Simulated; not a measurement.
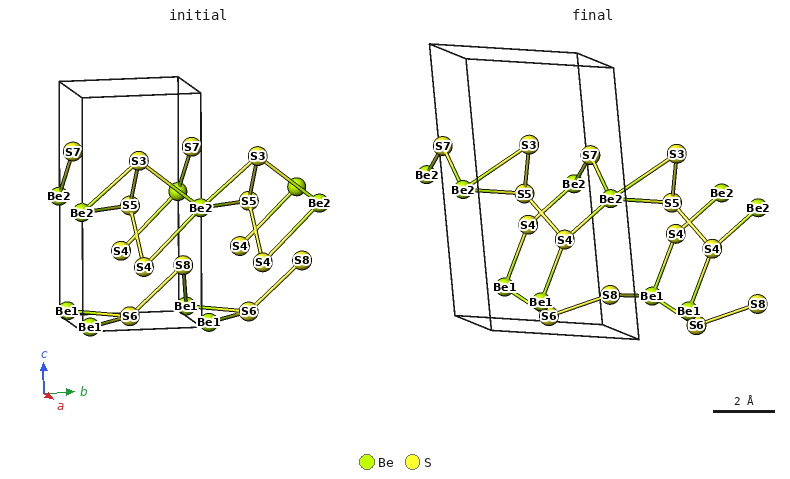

The structure of crystalline BeS3 (built on the Cu3Au (L1_2)_221 type) (coarse preliminary run) before (left) and after (right) a relaxation, at one scale.

A ball-and-stick model of the cell of the calculation, repeated 1 × 2 × 1 with one cell outlined, seen from a free direction.

Method: DFT PBE, scalar-relativistic, plane waves, PAW. Settings: plane-wave cutoff 420 eV; k-point mesh 6 × 6 × 4; occupations gaussian; smearing width 0.1 eV; no spin polarisation; cell and atoms relaxed; force threshold 0.015 eV/Å; at most 120 steps.

Question: Summarise the run.

Answer: The run was cut off at its time limit before the relaxation converged, so the last structure is only a point on the way. The energy falls by 1080 meV per atom in 14 geometry steps. Largest force component: 1.8 eV/Å at the start, 0.18 eV/Å at the end. Pressure: 2.54 GPa at the start and 0.05 GPa at the end. Be1 moves most relative to the cell: 1.57 Å along [0 3 1]. Largest moves by element: Be 1.57 Å, S 0.99 Å. The drawn cell changes as follows: a 3.828 → 3.593 Å (−6.1 %), b 4.003 → 4.910 Å (+22.7 %), c 7.802 → 9.119 Å (+16.9 %), α 89.3° → 99.5°, β 90.9° → 91.6°, γ 89.6° → 75.2°; the volume changes by +28.3 %. Near-neighbour distances that change, for instance: S5–S8 2.786 → 4.846 Å, S4–S8 2.587 → 3.643 Å, S4–S6 2.572 → 3.587 Å, S4–S8 (another image) 2.571 → 3.519 Å. Bond angles that change, for instance: Be1–S8–S6 75.8° → 131.0°, Be1–S6–S8 125.2° → 95.4°, S5–S3–S7 119.5° → 96.5°. The space group stays P1 (No. 1). Cost: 6.5 min on 1 thread of Intel(R) Xeon(R) Platinum 8488C (Sapphire Rapids), on a shared host, peak memory 0.5 GiB.

Limits of the set-up: layers or molecules are held without a dispersion correction, so their spacing is unreliable.
